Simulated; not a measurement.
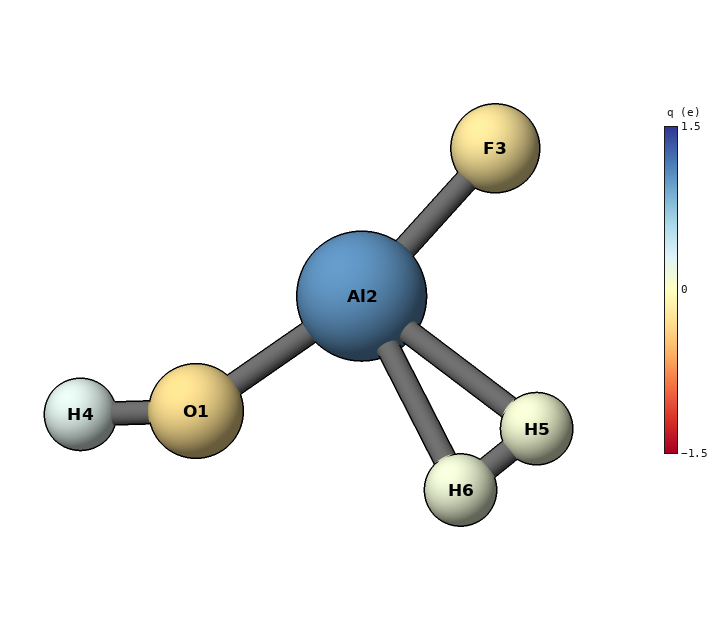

Atoms are coloured by their Mulliken charges. Charge +1, singlet. Computed geometry: PBE-D4/def2-SVP optimisation. No frequency run is at hand to confirm it as a minimum. Properties computed with RKS PBE-D4/def2-SVP.

List the Mulliken charges.

```csv
atom,value (e)
O1,−0.29
Al2,1.01
F3,−0.22
H4,0.26
H5,0.11
H6,0.13
```

Mulliken values depend strongly on the basis set and can even reverse the polarity of a bond.

The run behind this (6 atoms in its input) needed 9 s of wall time on 2 threads of Arm Neoverse V1. The host was shared, and the program was a development build.
